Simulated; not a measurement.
# CCH3 on Nb(110), longbridge start, 2x2 cell: work function, bands and core levels, part 2 of 5

What would XPS and UPS show for CCH3 on Nb(110), longbridge start, 2x2 cell?

DFT, PBE, plane-wave PAW, default files, scalar-relativistic.

So far, work function, upper face (eV): step 2 (the clean face) 4.48.

## (3) Relaxation

System of this step: Nb16H3C2. The cell holds 21 atoms: 3 H, 2 C and 16 Nb. Cell: a = 6.620 Å, b = 5.733 Å, c = 24.902 Å, α = 90.0°, β = 90.0°, γ = 54.7°. It derives from Nb. How the cell was made: adsorbate; added: CCH3; site: longbridge; coverage 0.25 monolayer; cell: 2x2; on one face. Regions: ad, 5 atoms (3 H and 2 C); L1, 4 atoms (4 Nb); L2, 4 atoms (4 Nb); L3, 4 atoms (4 Nb); rest, 4 atoms (4 Nb). Vacuum lies along c.

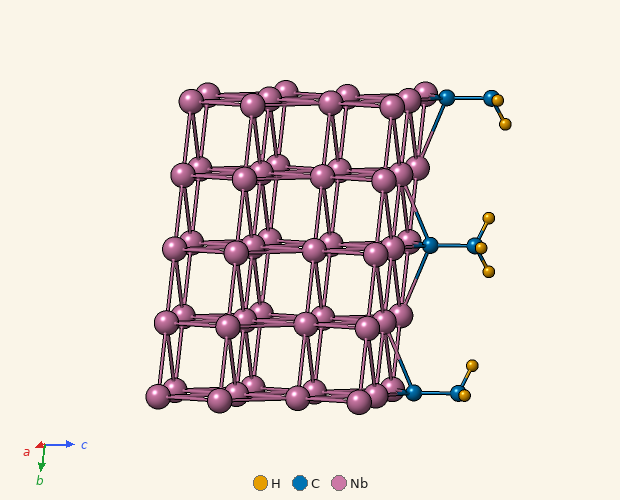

The cell of this step (hydrogen orange, carbon blue, niobium pink). 1×2×1 cells are drawn. Some periodic images of atoms are drawn too.

Levels and vacuum steps follow bond lengths, so the atoms are relaxed first. 8 atoms are held to stand for the bulk. A dipole correction cancels the field between unlike faces.

input.yaml reads:

```yaml
crystal:
  lattice:
    - [6.62, 0.0, 0.0]
    - [3.31, 4.6810468915, 0.0]
    - [0.0, 0.0, 24.9015703372]
  atoms:
    - { symbol: H, position: [0.408091479, 0.0, 0.698814175] }
    - { symbol: H, position: [0.08073376, 0.190128409, 0.698814175] }
    - { symbol: H, position: [0.270590153, 0.809871591, 0.698814175] }
    - { symbol: C, position: [0.250397037, 0.0, 0.683554093] }
    - { symbol: C, position: [0.251383675, 0.0, 0.623316928] }
    - { symbol: Nb, position: [0.0, 0.0, 0.583158819] }
    - { symbol: Nb, position: [0.5, 0.0, 0.583158819] }
    - { symbol: Nb, position: [0.0, 0.5, 0.583158819] }
    - { symbol: Nb, position: [0.5, 0.5, 0.583158819] }
    - { symbol: Nb, position: [0.75, 0.5, 0.489167821] }
    - { symbol: Nb, position: [0.25, 0.5, 0.489167821] }
    - { symbol: Nb, position: [0.75, 0.0, 0.489167821] }
    - { symbol: Nb, position: [0.25, 0.0, 0.489167821] }
    - { symbol: Nb, position: [0.0, 0.0, 0.395176823] }
    - { symbol: Nb, position: [0.5, 0.0, 0.395176823] }
    - { symbol: Nb, position: [0.0, 0.5, 0.395176823] }
    - { symbol: Nb, position: [0.5, 0.5, 0.395176823] }
    - { symbol: Nb, position: [0.75, 0.5, 0.301185825] }
    - { symbol: Nb, position: [0.25, 0.5, 0.301185825] }
    - { symbol: Nb, position: [0.75, 0.0, 0.301185825] }
    - { symbol: Nb, position: [0.25, 0.0, 0.301185825] }
kpoints:
  mp_grid: { grid: [6, 6, 1] }
scf:
  occupations: { method: fermi_dirac, width: 0.05 }
  n_extra_bands: 16
hamiltonian:
  xc: pbe
  pseudopotentials: { kind: paw }
output:
  forces: true
  write_potential: true
  volumetric_format: []
efield:
  axis: 3
  dipole_correction: true
relax:
  f_tol: 0.03
  max_steps: 45
  constraints: [{ sites: [13, 14, 15, 16, 17, 18, 19, 20] }]
```

The run is started by

```console
$ dft run input.yaml --threads 8 --pin off --max-ram 20480MiB --backend cpu --events-out ev --progress --plain --runs-dir out
```

Numbers of over 12 decimals in the logs are rounded to 6 here.

What it wrote:

```text
[...]
Crystal: 21 atoms, lattice volume = 771.663 Å³
Basis set: ecut = 420 eV, 15131 PW (Γ), exchange–correlation on 90×80×360 points (8 copies of the dense FFT grid, shifted against one another)
Bands: 126, of which v1, the nominal top of the filled ones, is band 110 counted from 1 (109 counted from 0)
Symmetry: 1 space group operations
[...]
k-points: 20 of 36 (time reversal used)
[...]
SCF iter   1: F=—  HF=-73378.654031 eV  |F-HF|=—  |Δ(HF+E_count)|=         —  Δρ=9.74e-3  dr2=1.29e1  ethr=1.77e-3  p=0.114 e·Å  D=2.68e-2 V/Å  ΔV_dip=-0.67 eV  dr2_dipole=3.63e-1  V_vac-E_F(+/−)=4.23/4.89 eV  ⟨swp⟩=8.6  Hψ=11280  notcnv=0  defer=4
[...]
SCF iter   7: F=-73378.231530 eV  HF=-73378.231532 eV  |F-HF|=1.97e-6  |Δ(HF+E_count)|=   2.78e-6  Δρ=9.53e-6  dr2=3.34e-6  ethr=1.03e-8  p=0.139 e·Å  D=3.27e-2 V/Å  ΔV_dip=-0.81 eV  dr2_dipole=1.21e-8  V_vac-E_F(+/−)=3.70/4.51 eV  ⟨swp⟩=13.6  Hψ=22668  notcnv=0
SCF 1 converged in 7 iterations: F = -73378.231530 eV  dr2 = 3.34e-6
[...]
relax step   1: F+E_penalty+E_count = -73378.23152983 eV  Δ(F+E_penalty+E_count) = +0.000e0 eV  max|allowed force component| = 3.012e0 eV/Å  Δτ_max = 0.0000 Å  (7 SCF iters, dr2 threshold 2.25e-5 eV, accepted)
[...]
SCF iter   6: F=-73378.850495 eV  HF=-73378.850498 eV  |F-HF|=3.33e-6  |Δ(HF+E_count)|=   4.51e-5  Δρ=3.63e-5  dr2=1.76e-5  ethr=4.57e-8  p=0.124 e·Å  D=2.91e-2 V/Å  ΔV_dip=-0.72 eV  dr2_dipole=1.08e-9  V_vac-E_F(+/−)=3.81/4.53 eV  ⟨swp⟩=12.4  Hψ=25417  notcnv=0
WARN: efield: at this solve's end the planar-averaged density reaches 1.25e-5 e/Å³ inside the ramp window [0.9098, 0.0902] (bound 1e-5 e/Å³), and -2.64e-6 e/Å³ on another of its planes; by the running means of the window's planes the mean density over a ramp is at most 1.11e-5 e/Å³, which is held to the bound (the quickstart, § The vacuum guard, A window that rings); the window's nearer edge stands 5.15 Å from this s [...]
SCF 2 converged in 6 iterations: F = -73378.850495 eV  dr2 = 1.76e-5
[...]
relax step   2: F+E_penalty+E_count = -73378.85049464 eV  Δ(F+E_penalty+E_count) = -6.190e-1 eV  max|allowed force component| = 1.061e0 eV/Å  Δτ_max = 0.1955 Å  (6 SCF iters, dr2 threshold 1.00e-4 eV, accepted)
[...]
SCF iter   6: F=-73379.037763 eV  HF=-73379.037767 eV  |F-HF|=4.59e-6  |Δ(HF+E_count)|=   7.49e-6  Δρ=2.59e-5  dr2=1.22e-5  ethr=3.21e-8  p=0.108 e·Å  D=2.54e-2 V/Å  ΔV_dip=-0.63 eV  dr2_dipole=2.57e-8  V_vac-E_F(+/−)=3.90/4.54 eV  ⟨swp⟩=13.7  Hψ=25815  notcnv=0
SCF 3 converged in 6 iterations: F = -73379.037763 eV  dr2 = 1.22e-5
relax step   3: F+E_penalty+E_count = -73379.03776278 eV  Δ(F+E_penalty+E_count) = -1.873e-1 eV  max|allowed force component| = 3.276e-1 eV/Å  Δτ_max = 0.1594 Å  (6 SCF iters, dr2 threshold 7.04e-5 eV, accepted)
[...]
relax step   4: F+E_penalty+E_count = -73379.05709021 eV  Δ(F+E_penalty+E_count) = -1.933e-2 eV  max|allowed force component| = 2.558e-1 eV/Å  Δτ_max = 0.0933 Å  (6 SCF iters, dr2 threshold 1.02e-5 eV, accepted)
[...]
relax step   5: F+E_penalty+E_count = -73379.06300314 eV  Δ(F+E_penalty+E_count) = -5.913e-3 eV  max|allowed force component| = 9.787e-2 eV/Å  Δτ_max = 0.0315 Å  (5 SCF iters, dr2 threshold 6.23e-6 eV, accepted)
[...]
relax step   6: F+E_penalty+E_count = -73379.06346834 eV  Δ(F+E_penalty+E_count) = -4.652e-4 eV  max|allowed force component| = 1.263e-2 eV/Å  Δτ_max = 0.0252 Å  (5 SCF iters, dr2 threshold 1.40e-6 eV, accepted)
[...]
SCF iter   3: F=-73379.063469 eV  HF=-73379.063469 eV  |F-HF|=4.47e-9  |Δ(HF+E_count)|=   1.11e-8  Δρ=1.13e-6  dr2=2.73e-8  ethr=4.57e-11  p=0.107 e·Å  D=2.51e-2 V/Å  ΔV_dip=-0.63 eV  dr2_dipole=1.52e-10  V_vac-E_F(+/−)=3.91/4.53 eV  ⟨swp⟩=11.2  Hψ=18557  notcnv=0
[...]
SCF 7 converged in 3 iterations: F = -73379.063469 eV  dr2 = 2.73e-8
relax step   7: F+E_penalty+E_count = -73379.06346852 eV  Δ(F+E_penalty+E_count) = -1.785e-7 eV  max|allowed force component| = 1.263e-2 eV/Å  Δτ_max = 0.0000 Å  (3 SCF iters, accepted)
NSCF: frozen V_eff on 20 k-points
[...]
SCF converged after 3 iterations
Free energy (F): -73379.063469 eV
[...]
Internal energy: -73378.891940 eV  (E = F + TS)
E sigma→0 (E₀):  -73378.977704 eV
Entropy (-TS):   -0.171528 eV (-8.168 meV/atom)
Fermi energy:    4.479963 eV
Dipole field:    D = 0.025141 V/Å  (p = 0.107215 e·Å, saw-weighted, corrected)
Work function:   Φ+ = 3.9067 eV   Φ− = 4.5326 eV
[...]
Vacuum region:   at the solve's end the planar-averaged density reaches 1.03e-5 e/Å³ inside the ramp window [0.9098, 0.0902] (bound 1e-5 e/Å³), and -1.18e-6 e/Å³ on another of its planes
[...]
--- Forces (eV/Å), atoms counted from 1 ---
  atom   1  H      0.00581250    -0.00002229     0.00906063
  atom   2  H      0.00408687    -0.00358361     0.00746974
  atom   3  H      0.00411096     0.00357968     0.00739585
  atom   4  C     -0.00819751     0.00004931     0.00237052
  atom   5  C      0.00225687     0.00000038    -0.00995122
  atom   6  Nb     0.00481937    -0.00030345    -0.00460780
  atom   7  Nb    -0.00252146    -0.00031492    -0.01262737
  atom   8  Nb    -0.00316958     0.00098738     0.00259899
  atom   9  Nb    -0.00312657    -0.00118328     0.00269719
  atom  10  Nb     0.00321766     0.00259251    -0.00320126
  atom  11  Nb     0.00322480    -0.00137489    -0.00317932
  atom  12  Nb    -0.00088336     0.00040572    -0.00140960
  atom  13  Nb    -0.00045825     0.00049388    -0.00445594
  atom  14  Nb    -0.00209363    -0.00033459    -0.49751711
  atom  15  Nb    -0.01869963    -0.00034001    -0.50515806
  atom  16  Nb    -0.00209675    -0.01295600    -0.29821086
  atom  17  Nb    -0.00208906     0.01223878    -0.29830308
  atom  18  Nb     0.00509739    -0.00874483     0.38847804
  atom  19  Nb     0.00517629     0.00875632     0.38848050
  atom  20  Nb     0.00012109     0.00002637     0.37499142
  atom  21  Nb     0.00537876     0.00001847     0.45519557
  max |Σ_I F_I| component: 1.17e-4 eV/Å
--- Band table (eV; the first three rows and the last of 20) ---
  k-point 0: bands = [... 106 lower, 4.6386, 4.7057, 4.8624, 4.9440, 4.9760, 5.2748, 5.3183, 6.0993, ... 12 higher]
  k-point 1: bands = [... 106 lower, 4.6003, 4.7044, 4.7491, 4.7934, 4.8810, 4.9584, 5.1875, 5.3956, ... 12 higher]
  k-point 2: bands = [... 106 lower, 4.3895, 4.4322, 4.4859, 4.6288, 4.6827, 4.6982, 4.8316, 4.9201, ... 12 higher]
  k-point 19: bands = [... 106 lower, 4.0718, 4.1321, 4.1405, 4.1787, 4.2060, 4.3366, 4.6200, 4.6944, ... 12 higher]
--- Relaxed structure (7 steps of the walk, 7 accepted, 0 SCFs on fresh bases) ---
  F+E_penalty+E_count = -73379.06346852 eV   max|allowed force component| = 1.263e-2 eV/Å
  atoms:
    - { symbol: H, position: [0.429298, -6.953679318474622e-5, 0.707019] }
    - { symbol: H, position: [0.103252, 0.189326, 0.711835] }
    - { symbol: H, position: [0.292378, 0.810832, 0.711844] }
    - { symbol: C, position: [0.270057, 2.1550447457403136e-5, 0.693760] }
    - { symbol: C, position: [0.248635, 5.275124646762798e-6, 0.633050] }
    - { symbol: Nb, position: [-0.0050951, -1.737629718847782e-5, 0.581427] }
    - { symbol: Nb, position: [0.502951, -1.7999097167465773e-5, 0.580855] }
    - { symbol: Nb, position: [0.011570, 0.474490, 0.581277] }
    - { symbol: Nb, position: [0.486075, 0.525477, 0.581275] }
    - { symbol: Nb, position: [0.749883, 0.499474, 0.489711] }
    - { symbol: Nb, position: [0.249396, 0.500450, 0.489711] }
    - { symbol: Nb, position: [0.749100, -3.8732273098953995e-5, 0.488916] }
    - { symbol: Nb, position: [0.249826, -3.5708971259523415e-5, 0.488642] }
    - { symbol: Nb, position: [0.0, 0.0, 0.395176823] }
    - { symbol: Nb, position: [0.500000, 0.0, 0.395176823] }
    - { symbol: Nb, position: [5.551115123125783e-17, 0.5, 0.395176823] }
    - { symbol: Nb, position: [0.500000, 0.5, 0.395176823] }
    - { symbol: Nb, position: [0.750000, 0.5, 0.301185825] }
    - { symbol: Nb, position: [0.250000, 0.5, 0.301185825] }
    - { symbol: Nb, position: [0.750000, 0.0, 0.301185825] }
    - { symbol: Nb, position: [0.250000, 0.0, 0.301185825] }
```

The job ended after 49 s (8 threads of AMD EPYC 9R45, shared host; peak memory 4.2 GiB).

The steps of the relaxation:

| step | energy less that of the first step (eV) | largest force component (eV/Å) |
| --- | --- | --- |
| 1 | 0.0000 | 3.0121 |
| 2 | -0.6190 | 1.0613 |
| 3 | -0.8062 | 0.3276 |
| 4 | -0.8256 | 0.2558 |
| 5 | -0.8315 | 0.0979 |
| 6 | -0.8319 | 0.0126 |
| 7 | -0.8319 | 0.0126 |

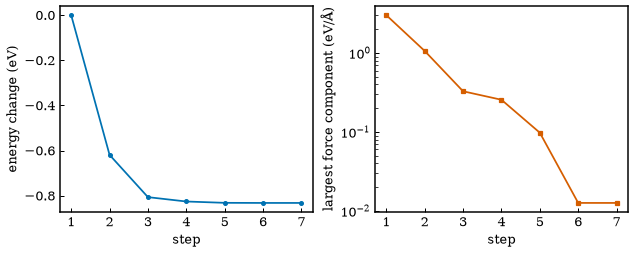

Energy and largest force along the relaxation.

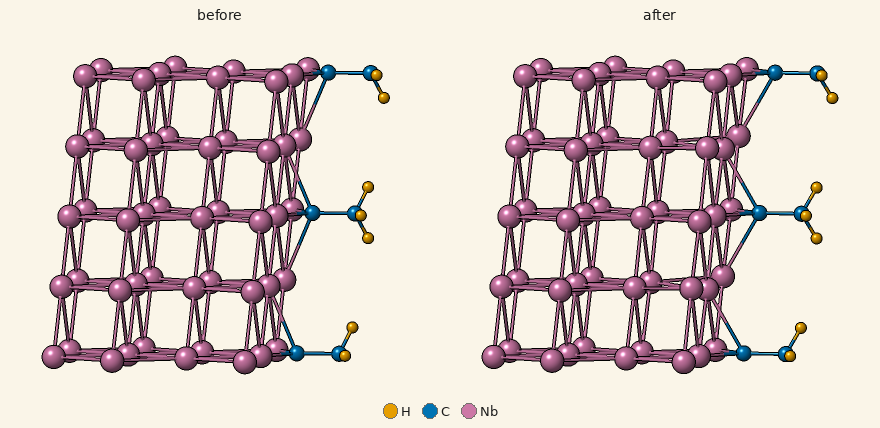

Before and after, at one scale.

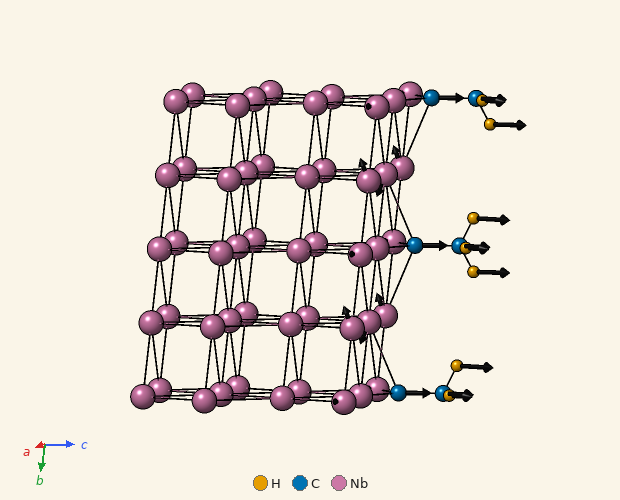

Displacements in the relaxation, exaggerated; the longest in the cell stands for 0.36 Å. 1×2×1 cells are drawn. Some periodic images of atoms are drawn too.

The atoms that moved most (Å):

| atom | dx | dy | dz | length |
| --- | --- | --- | --- | --- |
| H3 | 0.147 | 0.004 | 0.324 | 0.356 |
| H2 | 0.146 | -0.004 | 0.324 | 0.356 |
| C4 | 0.130 | 0.000 | 0.254 | 0.286 |
| H1 | 0.140 | 0.000 | 0.204 | 0.248 |
| C5 | -0.018 | 0.000 | 0.242 | 0.243 |
| Nb8 | -0.008 | -0.119 | -0.047 | 0.129 |
| Nb9 | -0.008 | 0.119 | -0.047 | 0.128 |
| Nb7 | 0.019 | 0.000 | -0.057 | 0.061 |

Numbers from this step:

| Item | Value |
| --- | --- |
| free energy | -73379.0635 eV |
| energy at zero smearing | -73378.9777 eV |
| smearing term TS | 0.1715 eV |
| Fermi energy | 4.480 eV |
| symmetry operations | 1 |
| work function, upper face | 3.907 eV |
| work function, lower face | 4.533 eV |

The relaxation ends 40 meV an atom lower, with a largest force component of 0.013 eV/Å on the free atoms. For the work function, upper face, step 2 gave 4.48 eV; this run, with 21 atoms, gives 3.91 eV (-13 %).

(Part 2 of 5 ends here.)

[Logs are printed without paths, hosts, clocks, repeated set-up lines and the standing remarks that a program may print on its own settings, such as how far it seeks lower states.]

[Hosts, paths, dates, database ids (printed as entryN), source tags and the programs' standing remarks are cut or masked in the printed files.]

[Maps of the electrostatic potential energy from the program leave out the sawtooth potential of an applied field or a dipole correction, so their vacuum need not be flat; work functions include it.]
